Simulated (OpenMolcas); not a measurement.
## Geometry relaxation, with input and output: KBr (part 1 of 4)

The run: geometry relaxation of KBr. Method and program: CASSCF/ANO-RCC-VDZP, DKH2 (OpenMolcas 26.06).

The geometry comes from this level: PBE0-D4/def2-TZVP.

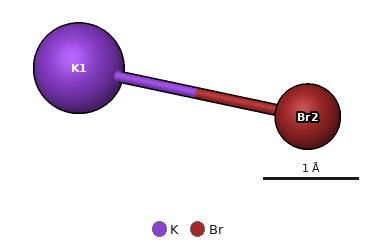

*The structure as given in the input (ball-and-stick view, seen at a tilt; atoms are numbered from 1 in the order of the input). Sticks mark near contacts.*

## Input
```
* BrK CASSCF

&GATEWAY
 COORD
 2
 angstrom
 K        1.227000      -0.459700       0.613400
 Br      -1.197500       0.399500      -0.609300
 BASIS = ANO-RCC-VDZP
 GROUP = NoSym
>>> COPY $CurrDir/step2.RasOrb $Project.RasOrb
>>> EXPORT MOLCAS_MAXITER=40
>>> Do While

&SEWARD

&RASSCF
 FILEORB = $Project.RasOrb
 SPIN = 1
 NACTEL = 4 0 0
 INACTIVE = 25
 RAS2 = 4
 ORBLISTING = Nothing
 ORBAPPEAR = Compact

&SLAPAF
>>> EndDo
```

Machine: 1 thread of Arm Neoverse N1, 54 GiB of memory available, shared host.

Launch command:
```bash
export MOLCAS_MEM=1860
pymolcas step8.input > step8.log
```

## Output
```
--- Start Module: gateway ---

                                              &GATEWAY

                       available to each process: 1.9 GB of memory, 1 thread

++    Symmetry information:
      ---------------------

                    Character Table for C1

                             E
                    a        1  x, y, xy, Rz, z, xz, Ry, yz, Rx, I
--

++    Basis set information:
      ----------------------

      Basis set label: K.ANO-RCC...5S4P1D.

      Electronic valence basis set:
      ------------------
      Associated Effective Charge  19.000000 au
      Associated Actual Charge     19.000000 au
      Nuclear Model: Point charge

      Shell  nPrim  nBasis  Cartesian Spherical Contaminant
         s      21       5        X
         p      16       4        X
         d       5       1                 X

      Basis set label: BR.ANO-RCC...5S4P2D.

      Electronic valence basis set:
      ------------------
      Associated Effective Charge  35.000000 au
      Associated Actual Charge     35.000000 au
      Nuclear Model: Point charge

      Shell  nPrim  nBasis  Cartesian Spherical Contaminant
         s      20       5        X
         p      17       4        X
         d      11       2                 X
--

++    Molecular structure info:
      -------------------------

                    ************************************************
                    **** Cartesian Coordinates / bohr, angstrom ****
                    ************************************************

     Center  Label                x              y              z                     x              y              z
        1      K1               2.318694      -0.868707       1.159158              1.227000      -0.459700       0.613400
        2      BR2             -2.262947       0.754946      -1.151410             -1.197500       0.399500      -0.609300
--

            Nuclear Potential Energy            123.55898400 au

--- Stop Module: gateway /rc=_RC_ALL_IS_WELL_ ---

>>> COPY step2.RasOrb step8.RasOrb

>>> EXPORT MOLCAS_MAXITER = 40

--- Start Module: seward ---

                                              &SEWARD

                       available to each process: 1.9 GB of memory, 1 thread

               SEWARD will generate:
                  Multipole Moment integrals up to order  2
                  Kinetic Energy integrals
                  Nuclear Attraction integrals (point charge)
                  One-Electron Hamiltonian integrals
                  Velocity integrals
                  Relativistic Douglas-Kroll-Hess integrals:
                    - Parametrization         : EXP
                    - DKH order of Hamiltonian: 2
                    - DKH order of Properties : 0
                         - multipole moment operators
                         - electric potential operators
                         - contact operators
                  Orbital angular momentum around ( -0.7486   0.2183  -0.3877 )
                  Velocity quadrupole around ( -0.7486   0.2183  -0.3877 )
                  Atomic mean-field integrals
                  Two-Electron Repulsion integrals

                   Integrals are discarded if absolute value <: 1.00E-14
                   Integral cutoff threshold is set to       <: 1.00E-16

            Nuclear Potential Energy            123.55898400 au

      Basis set specifications :
      Symmetry species         a
      Basis functions           49

--- Stop Module: seward /rc=_RC_ALL_IS_WELL_ ---
--- Module seward spent 5 seconds ---

--- Start Module: rasscf ---

                                              &RASSCF

                       available to each process: 1.9 GB of memory, 1 thread

      Header of the ONEINT file:
      --------------------------

      OrdInt status: non-squared

      Cartesian coordinates in angstrom:
      -----------------------------------------------------
      No.  Label        X            Y            Z
      -----------------------------------------------------
       1   K1         1.22700000  -0.45970000   0.61340000
       2   BR2       -1.19750000   0.39950000  -0.60930000
      -----------------------------------------------------
      Nuclear repulsion energy =  123.55898400

++    Wave function specifications:
      -----------------------------

      Number of closed shell electrons          50
      Number of electrons in active shells       4
      Max number of holes in RAS1 space          0
      Max nr of electrons in RAS3 space          0
      Number of inactive orbitals               25
      Number of active orbitals                  4
      Number of secondary orbitals              20
      Spin quantum number                      0.0
      State symmetry                             1
--

++    Orbital specifications:
      -----------------------

      Symmetry species                           1
                                                 a
      Frozen orbitals                            0
      Inactive orbitals                         25
      Active orbitals                            4
      RAS1 orbitals                              0
      RAS2 orbitals                              4
      RAS3 orbitals                              0
      Secondary orbitals                        20
      Deleted orbitals                           0
      Number of basis functions                 49
--

++    CI expansion specifications:
      ----------------------------

      Number of CSFs                            20
      Number of spin combinations               21
      Number of determinants                    36
      Number of root(s) required                 1
      Root chosen for geometry opt.              1
      CI root used                               1

      highest root included in the CI            1
      max. size of the explicit Hamiltonian     20
--

++    Optimization specifications:
      ----------------------------

      RASSCF algorithm: Conventional
      Maximum number of macro iterations       200
      Maximum number of SX iterations          100
      Threshold for RASSCF energy            1.000E-08
      Threshold for max MO rotation          1.000E-01
      Threshold for max BLB element          1.000E-04
      Level shift parameter                  5.000E-01
      Make Quasi-Newton update
--

      The MO-coefficients are taken from the file:
      step8.RasOrb
      Title: RASSCF average (pseudo-natural) orbitals

      Total molecular charge    0.00

      ************************************************************************************************************************
      *                                            Wave function control section                                             *
      ************************************************************************************************************************

                                         RASSCF iterations: Energy and convergence statistics
                                         ----------------------------------------------------

          iter iter root      energy       change     param      element    value   shift minimum  type update hh:mm:ss
 Nr of preliminary CI iterations:   1
      Total energies have been shifted. Add                -3000.00 au
        1   1   42    1  -205.84382179    0.00E+00  -3.78E-01*  26  34 1  1.00E-01*  0.23   0.00    SX    NO    0:00:00
        2   1   27    1  -205.86608010   -2.23E-02* -3.51E-01*  16  39 1 -1.97E-02*  0.17   0.00    SX    NO    0:00:00
        3   1   14    1  -205.86883576   -2.76E-03* -2.82E-01*  25  28 1  7.17E-03*  0.16   0.00    SX    NO    0:00:00
        4   1   14    1  -205.87135159   -2.52E-03* -4.62E-01*  25  40 1  3.09E-03*  0.16   0.00    SX    NO    0:00:00
        5   1   14    1  -205.87735088   -6.00E-03* -1.28E-01*  27  43 1  2.91E-03*  0.15   1.02    QN   YES    0:00:00
        6   1   12    1  -205.87801012   -6.59E-04* -7.19E-02   25  28 1 -1.83E-03*  0.14   1.37    QN   YES    0:00:00
        7   1   12    1  -205.87862632   -6.16E-04* -1.96E-01*  21  27 1 -1.67E-03*  0.14   2.50    QN   YES    0:00:00
        8   1   13    1  -205.87996943   -1.34E-03* -2.32E-01*  21  27 1 -1.72E-03*  0.13   2.46    QN   YES    0:00:00
        9   1   13    1  -205.88123295   -1.26E-03* -2.09E-01*  27  40 1 -2.00E-03*  0.13   1.92    QN   YES    0:00:00
       10   1   18    1  -205.88228601   -1.05E-03* -1.80E-01*  21  33 1  2.66E-03*  0.13   1.99    QN   YES    0:00:00
       11   1   20    1  -205.88344524   -1.16E-03* -1.80E-01*  21  33 1  3.31E-03*  0.13   2.50    QN   YES    0:00:00
       12   1   17    1  -205.88490792   -1.46E-03* -1.89E-01*  27  30 1 -3.80E-03*  0.14   2.50    QN   YES    0:00:00
       13   1   17    1  -205.88638953   -1.48E-03* -1.66E-01*  27  30 1 -4.32E-03*  0.14   2.21    QN   YES    0:00:00
       14   1   12    1  -205.88754374   -1.15E-03* -9.54E-02   27  30 1 -3.77E-03*  0.15   1.78    QN   YES    0:00:00
       15   1   12    1  -205.88827677   -7.33E-04* -7.28E-02   21  33 1  2.82E-03*  0.15   1.69    QN   YES    0:00:00
       16   1   11    1  -205.88860544   -3.29E-04*  3.70E-02   21  33 1  2.73E-03*  0.15   1.60    QN   YES    0:00:00
       17   1   11    1  -205.88871370   -1.08E-04*  3.66E-02   21  33 1  3.09E-03*  0.15   1.05    QN   YES    0:00:00
       18   1   11    1  -205.88872926   -1.56E-05* -1.50E-02   21  33 1  3.09E-03*  0.15   0.73    QN   YES    0:00:00
       19   1   11    1  -205.88872879    4.73E-07*  3.95E-02   21  33 1  3.19E-03*  0.15   0.46    SX   YES    0:00:00
       20   1   11    1  -205.88950378   -7.75E-04*  4.64E-02   21  33 1  2.07E-03*  0.15   2.50    LS   YES    0:00:00
       21   1   11    1  -205.88999381   -4.90E-04*  7.50E-02   27  43 1 -1.16E-03*  0.15   1.53    QN   YES    0:00:00
       22   1   10    1  -205.89025646   -2.63E-04*  4.46E-02   27  33 1 -1.49E-03*  0.15   1.70    LS   YES    0:00:00
       23   1   10    1  -205.89030998   -5.35E-05* -2.60E-02   27  33 1 -1.84E-03*  0.15   1.18    QN   YES    0:00:00
       24   1   10    1  -205.89037527   -6.53E-05* -2.84E-02   27  33 1 -1.48E-03*  0.15   2.22    LS   YES    0:00:00
       25   1    9    1  -205.89040300   -2.77E-05* -6.07E-03   27  33 1 -1.10E-03*  0.15   1.12    QN   YES    0:00:00
       26   1    9    1  -205.89041020   -7.20E-06* -2.46E-03   27  33 1 -4.27E-04*  0.15   1.41    LS   YES    0:00:00
       27   1    8    1  -205.89041087   -6.66E-07*  2.94E-03   27  30 1  1.73E-04*  0.15   1.01    QN   YES    0:00:00
       28   1    8    1  -205.89041151   -6.35E-07*  2.02E-03   27  30 1  6.91E-05   0.15   1.43    QN   YES    0:00:00
       29   1    8    1  -205.89041170   -1.91E-07*  2.23E-03   27  33 1  5.03E-05   0.15   1.64    QN   YES    0:00:00
       30   1    8    1  -205.89041186   -1.60E-07*  4.94E-03   27  33 1  7.89E-05   0.15   2.38    QN   YES    0:00:00
       31   1    8    1  -205.89041217   -3.09E-07*  9.96E-03   21  28 1 -1.10E-04*  0.15   2.24    QN   YES    0:00:00
       32   1    8    1  -205.89041274   -5.79E-07*  2.47E-02   21  28 1 -1.63E-04*  0.15   2.50    QN   YES    0:00:00
       33   1    9    1  -205.89041415   -1.40E-06*  5.96E-02   25  33 1 -2.40E-04*  0.15   2.48    QN   YES    0:00:00
       34   1   10    1  -205.89041738   -3.24E-06*  9.16E-02   25  33 1 -3.98E-04*  0.15   1.57    QN   YES    0:00:00
       35   1   10    1  -205.89042108   -3.70E-06* -3.60E-02   26  39 1 -5.89E-04*  0.15   0.91    QN   YES    0:00:00
       36   1   10    1  -205.89042876   -7.68E-06* -1.52E-01*  26  39 1 -5.92E-04*  0.15   2.50    QN   YES    0:00:00
       37   1   10    1  -205.89045914   -3.04E-05* -7.31E-02   21  28 1  7.33E-04*  0.15   1.18    QN   YES    0:00:00
       38   1   11    1  -205.89044877    1.04E-05* -2.60E-02   27  30 1  1.10E-03*  0.15   0.44    LS   YES    0:00:00
       39   1   10    1  -205.89047092   -2.22E-05* -8.60E-02   27  30 1  8.89E-04*  0.15   1.58    QN   YES    0:00:00
       40   1   10    1  -205.89048707   -1.61E-05*  2.34E-02   21  28 1  8.92E-04*  0.15   1.03    QN   YES    0:00:00
       41   1   10    1  -205.89050529   -1.82E-05*  4.64E-02   27  30 1  4.00E-04*  0.15   1.32    QN   YES    0:00:00
       42   1   10    1  -205.89051854   -1.32E-05*  5.60E-02   25  33 1  2.42E-04*  0.15   2.50    LS   YES    0:00:00
       43   1   10    1  -205.89052736   -8.82E-06*  4.31E-02   25  33 1  2.45E-04*  0.15   1.66    QN   YES    0:00:00
       44   1    9    1  -205.89053913   -1.18E-05*  7.68E-02   27  30 1 -5.00E-04*  0.15   1.42    QN   YES    0:00:00
       45   1    9    1  -205.89054643   -7.30E-06*  3.87E-02   21  28 1  9.89E-04*  0.15   1.08    QN   YES    0:00:00
       46   1   10    1  -205.89055465   -8.22E-06*  4.77E-02   21  28 1  7.85E-04*  0.15   2.50    LS   YES    0:00:00
       47   1   10    1  -205.89055889   -4.23E-06*  2.11E-02   21  28 1  6.28E-04*  0.15   1.20    QN   YES    0:00:00
       48   1    9    1  -205.89056431   -5.42E-06*  4.00E-02   25  33 1 -4.01E-04*  0.15   1.55    QN   YES    0:00:00
       49   1    9    1  -205.89056803   -3.72E-06*  1.59E-02   21  28 1 -2.92E-04*  0.15   1.33    QN   YES    0:00:00
       50   1    9    1  -205.89056997   -1.94E-06* -5.30E-02   21  28 1 -4.76E-04*  0.15   1.06    QN   YES    0:00:00
       51   1    9    1  -205.89057181   -1.84E-06* -1.32E-02   27  43 1 -1.82E-04*  0.15   0.97    QN   YES    0:00:00
       52   1    9    1  -205.89057339   -1.58E-06* -1.84E-02   25  33 1  1.60E-04*  0.15   2.49    LS   YES    0:00:00
       53   1    9    1  -205.89057425   -8.60E-07*  1.66E-02   21  28 1  2.40E-04*  0.15   1.07    QN   YES    0:00:00
       54   1    9    1  -205.89057493   -6.82E-07*  1.82E-02   21  28 1  1.92E-04*  0.15   2.17    LS   YES    0:00:00
       55   1    8    1  -205.89057521   -2.78E-07* -6.87E-03   21  28 1  1.53E-04*  0.15   1.05    QN   YES    0:00:00
       56   1    8    1  -205.89057553   -3.22E-07* -1.75E-02   27  30 1 -4.89E-05   0.15   1.57    QN   YES    0:00:00
       57   1    8    1  -205.89057565   -1.22E-07* -2.70E-03   21  33 1  2.64E-05   0.15   0.97    QN   YES    0:00:00
       58   1    7    1  -205.89057570   -5.14E-08* -4.59E-03   21  28 1 -3.51E-05   0.15   0.94    QN   YES    0:00:00
       59   1    7    1  -205.89057574   -3.09E-08* -6.72E-03   25  33 1 -1.82E-05   0.15   2.50    LS   YES    0:00:00
       60   1    7    1  -205.89057576   -2.07E-08*  2.89E-03   21  28 1  3.99E-05   0.15   1.18    QN   YES    0:00:00
       61   1    6    1  -205.89057577   -1.77E-08*  3.73E-03   21  28 1  2.57E-05   0.15   2.13    QN   YES    0:00:00
       62   1    6    1  -205.89057578   -1.05E-08*  7.73E-04   27  32 1  5.66E-06   0.15   1.16    QN   YES    0:00:00
       63   1    5    1  -205.89057578   -8.06E-10   2.52E-04   21  28 1 -2.75E-06   0.15   1.50    QN   YES    0:00:00
      Convergence after 63 iterations
       64   1    5    1  -205.89057579   -2.29E-10   2.52E-04   21  28 1 -1.16E-06   0.15   1.50    QN   YES    0:00:00

      ************************************************************************************************************************
                                                      Wave function printout:
                       occupation of active orbitals, and spin coupling of open shells (u,d: Spin up or down)
      ************************************************************************************************************************

      Note: transformation to natural orbitals
      has been made, which may change the order of the CSFs.

      printout of CI-coefficients larger than  0.05 for root  1
      energy=   -3205.890576
      conf/sym  1111     Coeff  Weight
             1  2200  -0.99294 0.98592
            15  uudd  -0.07859 0.00618

      Natural orbitals and occupation numbers for root  1
      sym 1:   1.985548   1.986171   0.014065   0.014215

      ************************************************************************************************************************
      *                                                    Final results                                                     *
      ************************************************************************************************************************

++    Final optimization conditions:
      ------------------------------
```

Time and hardware: the OpenMolcas run behind this (2 atoms in its input) took 1.7 min on one thread of Arm Neoverse N1. The machine was shared with other jobs, which can slow a run.
